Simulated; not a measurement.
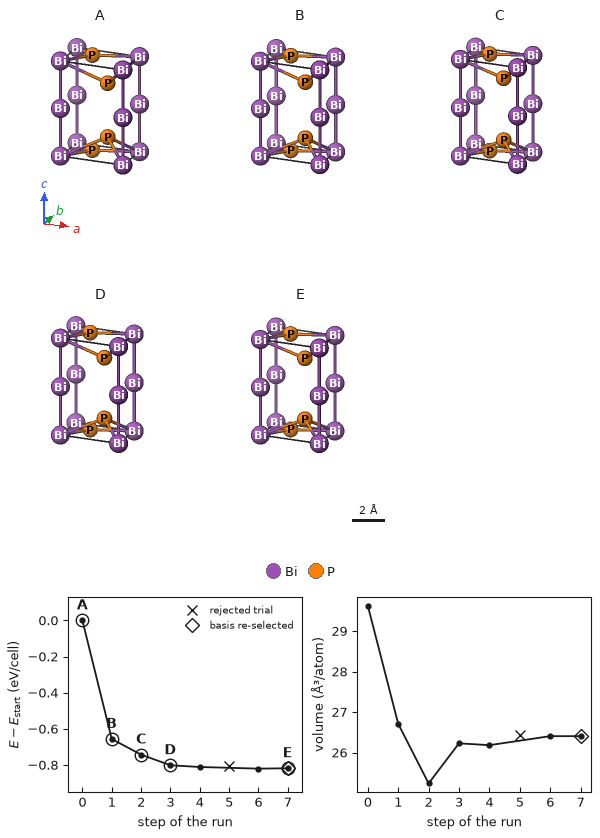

Frames of a relaxation of crystalline Bi2P3 (a generated structure, set up in P-6m2) (coarse preliminary run), marked on the history of the run. A ball-and-stick model of the cell of the calculation, seen slightly off an axis.

Computed with DFT PBE, scalar-relativistic, plane waves, PAW. (plane-wave cutoff 420 eV; k-point mesh 6 × 6 × 4; occupations gaussian; smearing width 0.1 eV; no spin polarisation; cell and atoms relaxed; force threshold 0.04 eV/Å; at most 70 steps)

What happens along the run?

The largest moves relative to the cell, 0.22 Å, are those of P atoms. Bi stays in place. Cell: a = b 5.290 → 4.983 Å (−5.8 %), c 6.113 → 6.141 Å (+0.5 %). Volume −10.9 %. Near-neighbour distances that change, for instance: P–P 2.653 → 2.230 Å, Bi–P 3.330 → 3.085 Å, Bi–P 3.054 → 2.877 Å, Bi–Bi 3.056 → 3.070 Å. The space group stays P-6m2 (No. 187). The energy falls by 0.818 eV per cell of the calculation in 5 accepted moves (7 points after the start). Largest force component: 1.1 eV/Å at the start, 0.0093 eV/Å at the end. Pressure: −6.36 GPa at the start and 0.08 GPa at the end. The line search rejected the trial step at point 5 of the run. The SCF was repeated once at an unchanged geometry on a basis and grid sized afresh for the cell, which shifted the energy by 1.9 meV per cell of the calculation at most. The run took 36 s on 1 thread of AMD EPYC 9R14 (Zen 4), on a shared host, peak memory 0.46 GiB. From step 0 to 1: P atoms move most (0.08 Å), volume −9.8 %, energy −0.656 eV per cell of the calculation. From step 1 to 2: P atoms move most (0.15 Å), volume −5.5 %, energy −86.4 meV per cell of the calculation. From step 2 to 3: P atoms move most (0.04 Å), volume +3.9 %, energy −59.0 meV per cell of the calculation. From step 3 to 7: P atoms move most (0.03 Å), volume +0.7 %, energy −16.6 meV per cell of the calculation.

```tsv
step	E − E(0), meV/atom	largest force component, eV/Å	pressure, GPa	volume, Å³/atom	note
0	0.00	1.1106	-6.36	29.628	
1	-131.25	0.7586	-2.39	26.711	
2	-148.53	0.4710	2.83	25.239	
3	-160.32	0.2093	-0.26	26.229	
4	-162.21	0.1522	0.07	26.184	
5	-160.96	0.4160	0.69	26.437	rejected
6	-164.03	0.0095	0.09	26.406	
7	-163.65	0.0093	0.08	26.406	same geometry, new basis
```
